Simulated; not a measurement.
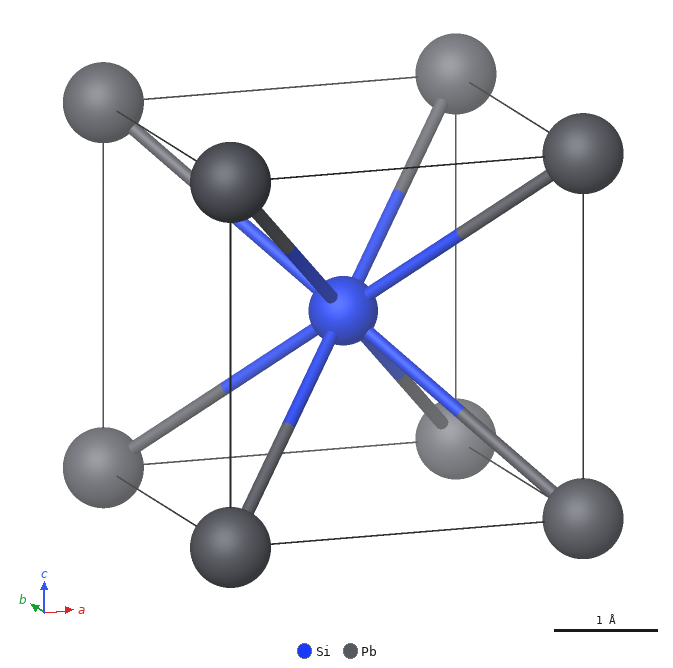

We look at a ball-and-stick model of the crystal slightly off an axis. Lines trace the edges of the conventional unit cell. Cell: a = 3.64 Å, b = 3.64 Å, c = 3.64 Å, α = 90.00°, β = 90.00°, γ = 90.00°.

It goes back to a structure type filled with these elements by a generator (whether the compound takes this form wasn't checked). Earlier steps of the study may have refined or changed the cell and positions. It went into a calculation with the program.

Q: What can be read from this drawing?

A: The material is SiPb. The structure has Pm-3m (No. 221) symmetry and a primitive cubic lattice. Among the common structure types it is caesium chloride (CsCl, B2) type. Cell content 1 Si, 1 Pb; Z = 1. About every Si there are eight Pb in a cubic arrangement at about 3.2 Å. About every Pb there are eight Si in a cubic arrangement at about 3.2 Å. The bonds build a three-dimensional framework.

Electronic-structure method: DFT PBE, scalar-relativistic, plane waves, PAW. Parameters: a kinetic-energy cutoff of 420 eV, a 16×16×16 k-point grid, Gaussian smearing of 0.1 eV, no spin polarisation.

Q: What does the calculation say: metal or gapped?

A: A metal: bands cross the Fermi level.

Q: Give the Bader charge of each element.

A: Si -0.25 e; Pb +0.25 e.

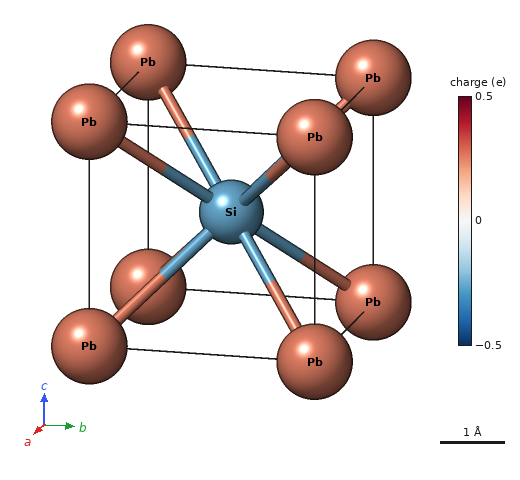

The atoms coloured by those charges. The run's cell of 2 atoms is drawn.

Q: Does the calculation find this structure at rest?

A: Yes. All forces vanish to within 0.01 eV/Å. The pressure is 0.0 GPa, close to zero.

Time and hardware: the PBE single point behind this (2 atoms in its input) took 19 s on one thread of Intel Xeon Platinum 8488C (Sapphire Rapids), with a peak memory of 0.47 GiB. Launch command: `dft run input.yaml --threads 1 --pin off --max-ram 2048MiB --backend cpu --events-out ev --progress --plain --runs-dir out`. The host was shared with other jobs. The program was a development build.
